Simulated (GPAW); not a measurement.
# Work function of 1T-BiSI monolayer at several levels, part 2 of 2

Aim: the work function of both faces of 1T-BiSI monolayer, and its spread over functionals and bases. Where a layer proves gapped, the work function hangs on where the smearing puts the Fermi level, and the band edges take its place.

GPAW 26.7.0; GPAW, PAW setups; layer in a repeated cell with vacuum, relaxation of atoms and in-plane cell (the session's first sound run).

So far, upper work function (eV): step 3 (plane waves, PBE) 5.52; step 4 (self-consistent run: xc = "vdW-DF2", GPAW, PAW setups, GPAW) 5.89; step 5 (self-consistent run: xc = "RPBE") 5.41; step 6 (OptPBE vdW: xc = "optPBE-vdW", GPAW, PAW setups, GPAW) 5.72; step 7 (self-consistent run: xc = "LDA") 5.79.

## Step 8: Self-consistent run: xc = "revPBE"

Level of this step: GPAW, PAW setups; slab in vacuum (GPAW).

The same geometry under revPBE, to see how far the functional moves the levels against the vacuum.

File run.py:

```python
import json
import numpy as np
from ase import Atoms
from gpaw import GPAW, PW

slab = Atoms(
    ['I', 'Bi', 'S'],
    positions=[
        [2.09468, 1.20936, 8.00000],
        [-0.00000, 0.00000, 10.18494],
        [0.00000, 2.41872, 11.52005]],
    cell=[[4.18935, -0.0, 0.0], [-2.09468, 3.62808, 0.0], [0.0, 0.0, 19.52]],
    pbc=[True, True, False])

slab.calc = GPAW(mode=PW(400), xc='revPBE', kpts={'size': (9, 9, 1), 'gamma': True},
                 occupations={'name': 'fermi-dirac', 'width': 0.05}, nbands='160%',
                 convergence={'density': 1e-05}, maxiter=200,
                 poissonsolver={'dipolelayer': 'xy'},
                 symmetry={'tolerance': 1e-3}, txt='slab.txt')
result = {}
energy = slab.get_potential_energy()
fermi = slab.calc.get_fermi_level()
v = slab.calc.get_electrostatic_potential().mean((0, 1)) - fermi
n = slab.calc.get_pseudo_density().mean((0, 1))
L = slab.cell[2, 2]
z = np.arange(len(v)) * L / len(v)
low, high = slab.positions[:, 2].min(), slab.positions[:, 2].max()
below, above = np.interp([low - 5.8, high + 5.8], z, v)
slopes = [np.interp(x, z, np.gradient(v, z)) for x in (low - 5.8, high + 5.8)]
eps = np.array([[slab.calc.get_eigenvalues(k, s) for k in range(len(slab.calc.get_ibz_k_points()))]
                for s in range(slab.calc.get_number_of_spins())]) - fermi
top, bottom = eps[eps < 0].max(), eps[eps > 0].min()
dipole = slab.get_dipole_moment()[2]
print(f'energy {energy:.4f} eV, Fermi level {fermi:.4f} eV, dipole {dipole:.5f} e A')
print(f'potential 5.8 A off the faces, from the Fermi level: lower {below:.4f} eV, upper {above:.4f} eV')
print(f'slope of the potential there: lower {slopes[0]:.5f}, upper {slopes[1]:.5f} eV/A')
print(f'nearest levels on the mesh: {top:.4f} and {bottom:.4f} eV')
print('magnetic moment', round(slab.get_magnetic_moment(), 3))
result.update(energy=energy, fermi=fermi, dipole=dipole, below=below, above=above, slopes=slopes, edges=[top, bottom],
              z=z.tolist(), v=v.tolist(), n=n.tolist(), positions=slab.positions.tolist(),
              forces=slab.get_forces(apply_constraint=False).tolist(), moments=slab.get_magnetic_moments().tolist())
json.dump(result, open('result.json', 'w'))
```

The run is started by

```console
$ OMP_NUM_THREADS=1 OPENBLAS_NUM_THREADS=1 python run.py
```

Output:

```text
energy -10.6650 eV, Fermi level -1.9170 eV, dipole -0.03479 e A
potential 5.8 A off the faces, from the Fermi level: lower 4.9950 eV, upper 5.4103 eV
slope of the potential there: lower 0.00007, upper 0.00014 eV/A
nearest levels on the mesh: -1.0533 and 0.9383 eV
magnetic moment 0.0
```

The job ended after 26 s (1 thread of Arm Neoverse V1, shared host; peak memory 0.22 GiB).

Numbers from this step:

| Property | Result |
| --- | --- |
| dipole along the normal | -0.03479 e·Å |
| levels nearest the Fermi level on the mesh | -1.053, 0.9383 eV from the Fermi level |
| upper work function | 5.410 eV |
| lower work function | 4.995 eV |
| upper ionisation energy | 6.464 eV |

Electrostatic potential energy of an electron (without an applied field's), less the Fermi level, planar mean against z:

| z (Å) | electrostatic potential energy of an electron (without an applied field's), less the Fermi level, planar mean (eV) |
| --- | --- |
| 0 | 5.20 |
| 1 | 5.00 |
| 2 | 4.99 |
| 3 | 4.99 |
| 4 | 4.99 |
| 5 | 4.99 |
| 6 | 4.86 |
| 7 | 2.40 |
| 8 | -13.8 |
| 9 | -0.353 |
| 10 | -13.2 |
| 11 | -6.11 |
| 12 | -1.25 |
| 13 | 5.08 |
| 14 | 5.39 |
| 15 | 5.41 |
| 16 | 5.41 |
| 17 | 5.41 |
| 18 | 5.41 |
| 19 | 5.41 |

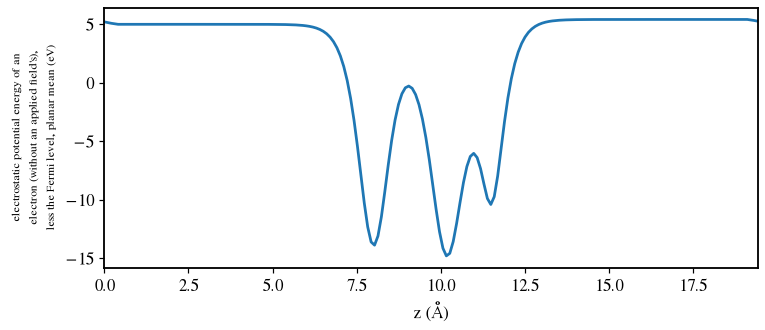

Electrostatic potential energy of an electron (without an applied field's), less the Fermi level, planar mean, plotted against z.

The highest filled level lies 1.05 eV under the Fermi level, so the ionisation energy from the upper face is 5.410 + 1.05 = 6.464 eV, against 6.544 eV in the base run.

## Step 9: Real-space grid: mode = "fd"

A real-space grid is a second complete basis, so it checks the plane-wave result.

run.py: that of step 8 with these lines changed.

```diff
@@ -3,3 +3,3 @@
 from ase import Atoms
-from gpaw import GPAW, PW
+from gpaw import GPAW
 
@@ -14,3 +14,3 @@
 
-slab.calc = GPAW(mode=PW(400), xc='revPBE', kpts={'size': (9, 9, 1), 'gamma': True},
+slab.calc = GPAW(mode='fd', h=0.18, xc='PBE', kpts={'size': (9, 9, 1), 'gamma': True},
                  occupations={'name': 'fermi-dirac', 'width': 0.05}, nbands='160%',
```

Output:

```text
energy -11.4357 eV, Fermi level -5.3216 eV, dipole -0.03467 e A
potential 5.8 A off the faces, from the Fermi level: lower 5.1153 eV, upper 5.5279 eV
slope of the potential there: lower -0.00000, upper 0.00000 eV/A
nearest levels on the mesh: -1.0128 and 0.9180 eV
magnetic moment 0.0
```

The job ended after 89 s (1 thread; peak memory 0.51 GiB).

Numbers from this step:

| Item | Value |
| --- | --- |
| dipole along the normal | -0.03467 e·Å |
| levels nearest the Fermi level on the mesh | -1.013, 0.9180 eV from the Fermi level |
| upper work function | 5.528 eV |
| lower work function | 5.115 eV |
| upper ionisation energy | 6.541 eV |

The highest filled level lies 1.01 eV under the Fermi level, so the ionisation energy from the upper face is 5.528 + 1.01 = 6.541 eV, against 6.544 eV in the base run.

## Step 10: Atomic orbitals: mode = "lcao"

Atom-centred orbitals end a few angstrom from the surface, which tests how much the density's tail matters.

run.py: that of step 9 with these lines changed.

```diff
@@ -14,4 +14,4 @@
 
-slab.calc = GPAW(mode='fd', h=0.18, xc='PBE', kpts={'size': (9, 9, 1), 'gamma': True},
-                 occupations={'name': 'fermi-dirac', 'width': 0.05}, nbands='160%',
+slab.calc = GPAW(mode='lcao', basis='dzp', h=0.18, xc='PBE', kpts={'size': (9, 9, 1), 'gamma': True},
+                 occupations={'name': 'fermi-dirac', 'width': 0.05}, nbands='120%',
                  convergence={'density': 1e-05}, maxiter=200,
```

Output:

```text
energy -9.8252 eV, Fermi level -5.1555 eV, dipole -0.03895 e A
potential 5.8 A off the faces, from the Fermi level: lower 4.9237 eV, upper 5.3873 eV
slope of the potential there: lower 0.00000, upper 0.00000 eV/A
nearest levels on the mesh: -1.0232 and 0.9461 eV
magnetic moment 0.0
```

It took 19 s on 1 thread; peak memory 0.28 GiB.

Numbers from this step:

| Property | Result |
| --- | --- |
| dipole along the normal | -0.03895 e·Å |
| levels nearest the Fermi level on the mesh | -1.023, 0.9461 eV from the Fermi level |
| upper work function | 5.387 eV |
| lower work function | 4.924 eV |
| upper ionisation energy | 6.411 eV |

The highest filled level lies 1.02 eV under the Fermi level, so the ionisation energy from the upper face is 5.387 + 1.02 = 6.411 eV, against 6.544 eV in the base run.

## Step 11: Cost and result by level

Times are for 1 thread of Arm Neoverse V1, shared host. Results by setting:

| no. | run | upper ionisation energy (eV) | time | memory (GiB) |
| --- | --- | --- | --- | --- |
| 1 | pw | 6.544 | 26 s | 0.22 |
| 2 | vdW DF2 | 6.904 | 36 s | 0.42 |
| 3 | RPBE | 6.470 | 26 s | 0.22 |
| 4 | optPBE vdW | 6.751 | 36 s | 0.42 |
| 5 | LDA | 6.744 | 25 s | 0.21 |
| 6 | revPBE | 6.464 | 26 s | 0.22 |
| 7 | fd | 6.541 | 89 s | 0.51 |
| 8 | lcao | 6.411 | 19 s | 0.28 |

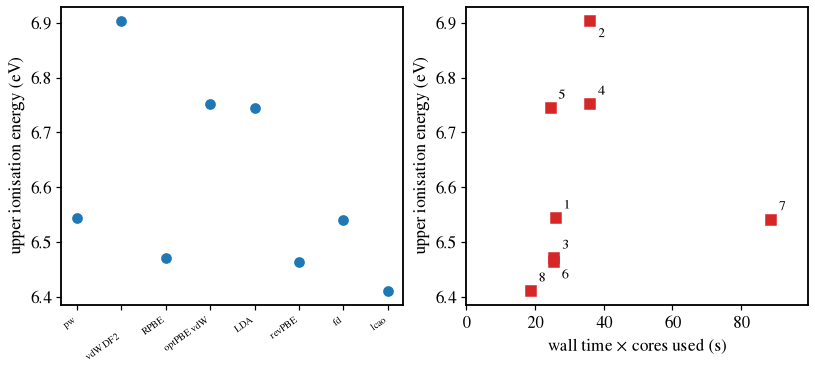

The series as plots; the last panel sets the first result against cost, with the runs numbered as in the table.

## Step 12: Side by side

Results and costs are gathered.

This step: comparison of work functions, dipole and cost (GPAW 26.7.0).

Ladder, by row:

| step | code | work function, upper (eV) | work function, lower (eV) | dipole (e Å) | wall time (s) | peak memory (GiB) | threads |
| --- | --- | --- | --- | --- | --- | --- | --- |
| pw | GPAW | 5.524 | 5.109 | -0.03471 | 26.15 | 0.22 | 1 |
| vdW-DF2 | GPAW | 5.89 | 5.461 | -0.03602 | 36.12 | 0.42 | 1 |
| RPBE | GPAW | 5.408 | 4.989 | -0.0351 | 25.65 | 0.22 | 1 |
| optPBE-vdW | GPAW | 5.723 | 5.306 | -0.03492 | 35.96 | 0.42 | 1 |
| LDA | GPAW | 5.793 | 5.411 | -0.03199 | 24.63 | 0.21 | 1 |
| revPBE | GPAW | 5.41 | 4.995 | -0.03479 | 25.51 | 0.22 | 1 |
| fd | GPAW | 5.528 | 5.115 | -0.03467 | 88.81 | 0.51 | 1 |
| lcao | GPAW | 5.387 | 4.924 | -0.03895 | 18.9 | 0.28 | 1 |

## Step 13: What came out

```json
{
 "work function, upper and lower face (Fermi level placed in the gap by the smearing)": "5.524 and 5.109 eV",
 "ionisation energy from the upper face (highest filled level on the mesh)": "6.54 eV",
 "electron affinity from the upper face (lowest empty Kohn-Sham level on the mesh)": "4.61 eV",
 "dipole along the normal": "-0.0347 e Å"
}
```

**Reading.** With plane waves and PBE the ionisation energy from the upper face is 6.54 eV and the Kohn-Sham electron affinity 4.61 eV. The two faces differ by 0.41 eV, the step that the slab's dipole makes (e p/(ε0 A) gives 0.41 eV), so the dipole layer is needed. The levels nearest the Fermi level on the mesh lie 1.93 eV apart, so the slab is gapped there: the smearing puts the Fermi level inside the gap, and from either face the ionisation energy is the work function plus 1.0 eV. Both are Kohn-Sham levels on the mesh, and semilocal gaps are too small, so the affinity tends to come out too large and the ionisation energy too small. Work functions of a gapped slab move with the place of the Fermi level in the gap; over the runs without a planted fault the highest filled level on the mesh lies 6.41 (lcao) to 6.90 eV (vdW-DF2) under the upper vacuum level. With elements this heavy, spin-orbit coupling can move band edges by tenths of an eV. The relaxation of atoms and cell ran in a fully periodic cell without the dipole layer, so the atoms of this polar layer felt a small spurious field. The layer's cell and atoms come from the relaxation; spin-orbit coupling and temperature are left out.

[Logs are printed without paths, hosts, clocks, repeated set-up lines and the standing remarks that a program may print on its own settings, such as how far it seeks lower states.]

[Hosts, paths, dates, database ids (printed as entryN), source tags and the programs' standing remarks are cut or masked in the printed files.]
